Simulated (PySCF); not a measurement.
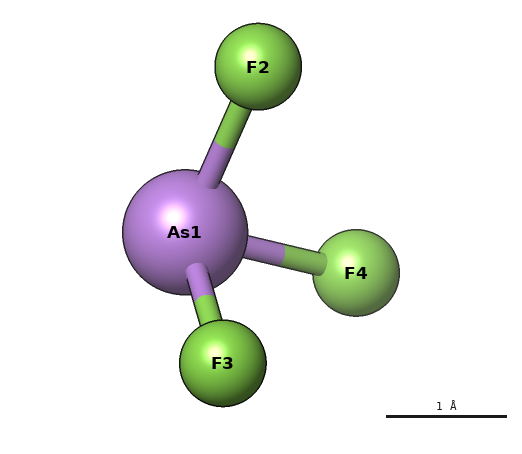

Orthographic view with a scale bar. The computed structure is the end point of a PBE0/def2-TZVP optimisation.

Write Cartesian coordinates in Å in the frame of the picture: x to the right, y up, z towards the viewer, origin at the mean of the atomic positions.

```xyz
4
AsF3
As  -0.59   0.01  -0.30
F    0.02   1.40   0.50
F   -0.27  -1.09   0.98
F    0.84  -0.33  -1.18
```

Run time: the run behind this (4 atoms in its input) took 33 s of wall time on 4 threads (processor not recorded).
